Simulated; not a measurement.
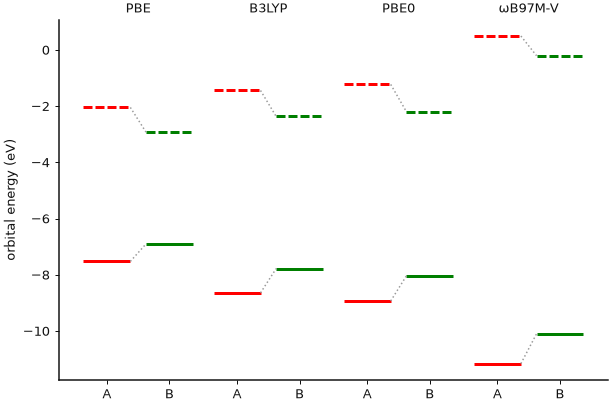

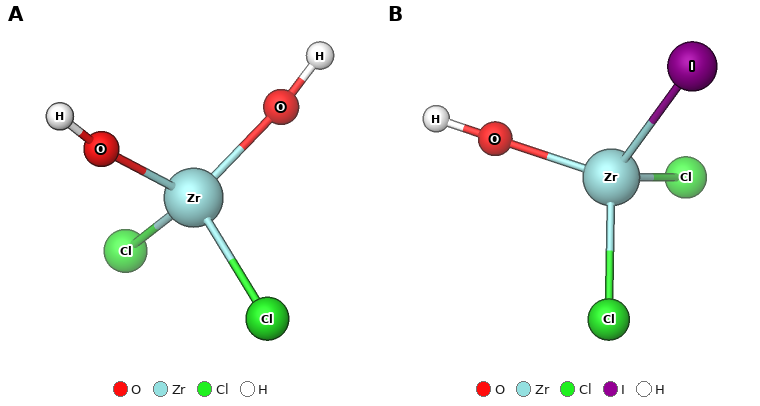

One change: A, ZrH₂O₂Cl₂ (SMILES [OH][Zr]([OH])([Cl])[Cl]), becomes B, ZrHOICl₂ (SMILES [OH][Zr]([Cl])([Cl])[I]). OH on Zr is replaced by I. HOMO (solid) and LUMO (dashed) computed in def2-TZVPP at PBE0-D4/def2-TZVP geometries, both minima by their frequencies, gas phase. Empty levels above zero depend strongly on the basis.

**What does the change do to HOMO and LUMO?**

PBE: the HOMO rises by 0.62 eV, the LUMO falls by 0.88 eV, and the separation goes from 5.48 to 3.98 eV. B3LYP: the HOMO rises by 0.86 eV, the LUMO falls by 0.92 eV, and the separation goes from 7.20 to 5.41 eV. PBE0: the HOMO rises by 0.89 eV, the LUMO falls by 0.97 eV, and the separation goes from 7.70 to 5.85 eV. ωB97M-V: the HOMO rises by 1.06 eV, the LUMO falls by 0.70 eV, and the separation goes from 11.65 to 9.90 eV.

**Do the functionals agree on the effect?**

They agree on the direction for both levels; the HOMO shift lies between 0.62 and 1.06 eV and the LUMO shift between −0.97 and −0.70 eV, while the separations themselves differ by up to 6.2 eV between functionals.

Known limits of this run: core potentials past krypton; spin-orbit coupling is left out, and with I it can shift these values.
